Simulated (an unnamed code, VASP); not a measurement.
# C (C(110)) in two plane-wave programs, part 3 of 3

Aim: how closely do two programs agree when they are given the same cell, functional and k mesh?  The structure shown is the end of the VASP relaxation below.

VASP 6.6.1 and the unnamed code.

So far: Set-up; VASP: relaxation, PBEsol; the unnamed code: single point, PBEsol; Comparison; What moves the difference; the unnamed code: band structure, PBEsol.

### Step 7. VASP: band structure, PBEsol

Level of this step: PBEsol; plane waves and PAW (C) (VASP).

The same cell, functional, mesh and smearing now go to VASP, with its own data sets and cutoff.

INCAR

```
SYSTEM = C
PREC = Normal
ENCUT = 440
EDIFF = 1E-06
NELM = 120
ISMEAR = 0
SIGMA = 0.03
LREAL = Auto
ALGO = Fast
GGA = PS
NBANDS = 54
LORBIT = 11
LWAVE = .FALSE.
LCHARG = .TRUE.
KPAR = 4
LASPH = .TRUE.
IDIPOL = 3
LDIPOL = .TRUE.
DIPOL = 0.5 0.5 0.5
LVHAR = .TRUE.
LVACPOTAV = .TRUE.
NEDOS = 1500
```

POSCAR

```
C
1.0
    2.5149201836      0.0000000000      0.0000000000
    0.0000000000      3.5566342320      0.0000000000
    0.0000000000      0.0000000000     26.0596807346
C
18
Direct
    0.7500000000      0.4044936856      0.6865487613
    0.2500000000      0.5955063144      0.6865487613
    0.2500000000      0.8849263043      0.6459766691
    0.7500000000      0.1150736957      0.6459766691
    0.7500000000      0.3757992103      0.5965267191
    0.2500000000      0.6242007897      0.5965267191
    0.2500000000      0.8753499206      0.5483571353
    0.7500000000      0.1246500794      0.5483571353
    0.7500000000      0.3752506027      0.5000000000
    0.2500000000      0.6247493973      0.5000000000
    0.2500000000      0.8753499206      0.4516428647
    0.7500000000      0.1246500794      0.4516428647
    0.7500000000      0.3757992103      0.4034732809
    0.2500000000      0.6242007897      0.4034732809
    0.2500000000      0.8849263043      0.3540233309
    0.7500000000      0.1150736957      0.3540233309
    0.7500000000      0.4044936856      0.3134512387
    0.2500000000      0.5955063144      0.3134512387
```

KPOINTS

```
Automatic mesh
0
Gamma
9 7 1
0 0 0
```

KPOINTS_OPT

```
Line mode
14
Line-mode
Reciprocal
  0.00000000   0.00000000   0.00000000 GAMMA
  0.50000000   0.00000000   0.00000000 X

  0.50000000   0.00000000   0.00000000 X
  0.50000000   0.50000000   0.00000000 S

  0.50000000   0.50000000   0.00000000 S
  0.00000000   0.50000000   0.00000000 Y

  0.00000000   0.50000000   0.00000000 Y
  0.00000000   0.00000000   0.00000000 GAMMA

  0.00000000   0.00000000   0.00000000 GAMMA
  0.50000000   0.50000000   0.00000000 S
```

Potentials, in the order of the species: C (PBE family, release 64).

Command:

```console
mpirun -np 4 vasp_std
```

Numbers of over 12 decimals in the logs are rounded to 6 here.

The log of the run:

```text
[banner, memory and clock lines left out]
running    4 mpi-ranks, on    1 nodes
[...]
[... a notice as in an earlier step ...]

 LDA part: xc-table for (Slater+PW92), standard interpolation
 POSCAR, INCAR and KPOINTS ok, starting setup
[...]
entering main loop
       N       E                     dE             d eps       ncg     rms          rms(c)
DAV:   1     0.400654924665E+03    0.40065E+03   -0.32017E+04  2192   0.104E+03
DAV:   2    -0.134125064104E+03   -0.53478E+03   -0.51321E+03  2898   0.274E+02
DAV:   3    -0.173038247432E+03   -0.38913E+02   -0.38392E+02  2706   0.738E+01
DAV:   4    -0.174011961561E+03   -0.97371E+00   -0.97053E+00  3120   0.127E+01
[...]
RMM:  19    -0.167048182233E+03   -0.12870E-04   -0.59016E-07  1923   0.196E-03    0.381E-04
RMM:  20    -0.167048189384E+03   -0.71516E-05   -0.30550E-07  1599   0.135E-03    0.296E-04
RMM:  21    -0.167048190261E+03   -0.87705E-06   -0.66568E-08  1280   0.969E-04
|                                                                             |
[...]
|     workfunction values.                                                    |
|                                                                             |

   1 F= -.16704819E+03 E0= -.16704819E+03  d E =-.531883E-05
 Start KPOINTS_OPT (optional k-point list driver)
k-point batch [1-20\70]
       N       E                     dE             ncg
DAV:   1    -0.948251620689E+03   -0.36582E+05     2160
DAV:   2    -0.109185533838E+05   -0.99703E+04     2826
DAV:   3    -0.117020459795E+05   -0.78349E+03     2640
DAV:   4    -0.117213211581E+05   -0.19275E+02     3024
[...]
DAV:   8    -0.117217534109E+05   -0.47281E-04     2912
DAV:   9    -0.117217534133E+05   -0.24018E-05     2106
DAV:  10    -0.117217534136E+05   -0.26662E-06     1856
[...]
k-point batch [61-70\70]
       N       E                     dE             ncg
DAV:   1     0.541129897346E+03   -0.22773E+05     1080
DAV:   2    -0.438835106825E+04   -0.49295E+04     1460
DAV:   3    -0.474792025620E+04   -0.35957E+03     1320
DAV:   4    -0.475624418788E+04   -0.83239E+01     1560
[...]
DAV:   8    -0.475643877492E+04   -0.21832E-04     1424
DAV:   9    -0.475643877593E+04   -0.10128E-05     1152
DAV:  10    -0.475643877607E+04   -0.13831E-06      984
```

OUTCAR, selected parts (step 7):

```text
  Total       -4.6004970     15.8811703     -1.2396900     -0.0000000      0.0000000      0.0000000
  in kB      -31.6215266    109.1592601     -8.5210123     -0.0000000      0.0000000      0.0000000
  external PRESSURE =      23.0055738 kB  Pullay stress =       0.0000000 kB

 POSITION                                       TOTAL-FORCE (eV/Angst)
 -----------------------------------------------------------------------------------
      1.88619      1.43864     17.89124         0.000000      0.007495      0.006268
      0.62873      2.11800     17.89124        -0.000000     -0.007495      0.006268
      0.62873      3.14736     16.83395         0.000000      0.000312     -0.019353
      1.88619      0.40928     16.83395         0.000000     -0.000312     -0.019353
      1.88619      1.33658     15.54530         0.000000      0.005288     -0.022440
      0.62873      2.22005     15.54530         0.000000     -0.005288     -0.022440
      0.62873      3.11330     14.29001         0.000000      0.003249      0.012738
      1.88619      0.44333     14.29001         0.000000     -0.003249      0.012738
      1.88619      1.33463     13.02984         0.000000     -0.009519      0.000000
      0.62873      2.22201     13.02984         0.000000      0.009519      0.000000
      0.62873      3.11330     11.76967         0.000000      0.003249     -0.012738
      1.88619      0.44333     11.76967         0.000000     -0.003249     -0.012738
      1.88619      1.33658     10.51438         0.000000      0.005288      0.022440
      0.62873      2.22005     10.51438         0.000000     -0.005288      0.022440
[...]
-----------------------------------------------------------------------------------
    total drift:                               -0.000000      0.000000      0.000000

  FREE ENERGIE OF THE ION-ELECTRON SYSTEM (eV)
  ---------------------------------------------------
  free  energy   TOTEN  =      -167.0481902613 eV

  energy  without entropy=     -167.0481849425  energy(sigma->0) =     -167.04818760

[... 2 parts as in an earlier step ...]

[... 1 further part left out ...]
[key lines of the parts left out:]
E-fermi :   1.4947
```

### Step 8. Comparison

Compared:

```
                                   quantity  unnamed  VASP  difference
 work function, lower of the two faces (eV)    5.33  5.32       +0.01
work function, higher of the two faces (eV)    5.34  5.32       +0.01
```

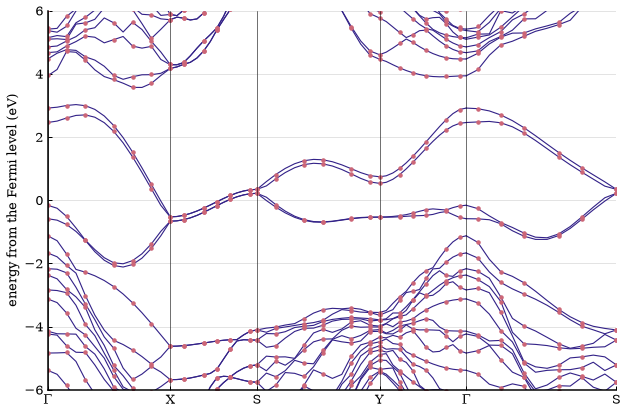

Bands from VASP (lines) and levels from the unnamed code (dots). Dots without a line are higher empty bands that the VASP plot leaves out.

At this near-relaxed geometry the largest component of a force difference is 41 meV/Å. Levels from 3 eV below to 2 eV above the Fermi level differ by 2 meV r.m.s. and 5 meV at most; each VASP level is matched to the nearest of the unnamed code, which flatters the figure a little.

### Step 9. Further runs

The difference is large enough to ask for its cause, so further runs change the set-up of one program at a time, as the table lists.

```csv
run,r.m.s. force difference (meV/Å)
as above,13
"cores kept as stored, as VASP does, whose cores stay as stored",11
The unnamed code's larger PAW set (cutoff 800 eV),11
norm-conserving potentials (cutoff 1116 eV),7.2
```

Wall times of the further runs, in the table's order: the unnamed code 13 s, the unnamed code 57 s and the unnamed code 68 s, on 8 threads of Arm Neoverse N1, shared host.

### Step 10. Summary of results

* r.m.s. force difference (single point, PBEsol): 13 meV/Å
* r.m.s. force difference (band structure, PBEsol): 13 meV/Å

In words: The r.m.s. force difference is 13 meV/Å (band structure, PBEsol), beyond the 12 meV/Å picked in this series as the mark of a large difference. For single point, PBEsol: norm-conserving potentials (cutoff 1116 eV) cuts the r.m.s. force difference from 13 to 7.2 meV/Å; whether that points to the cause isn't shown, since only the unnamed code's side was varied. For band structure, PBEsol: norm-conserving potentials (cutoff 1116 eV) cuts the r.m.s. force difference from 13 to 7.2 meV/Å; whether that points to the cause isn't shown, since only the unnamed code's side was varied. Differences of this kind measure data sets and numerical settings, not the functional's error against experiment.

[Lines on the potential files, build, host, timing and source positions are cut from VASP's logs without a mark.]

[Logs are printed without paths, hosts, clocks, repeated set-up lines and the standing remarks that a program may print on its own settings, such as how far it seeks lower states.]

[Hosts, paths, dates, database ids (printed as entryN), source tags and the programs' standing remarks are cut or masked in the printed files.]
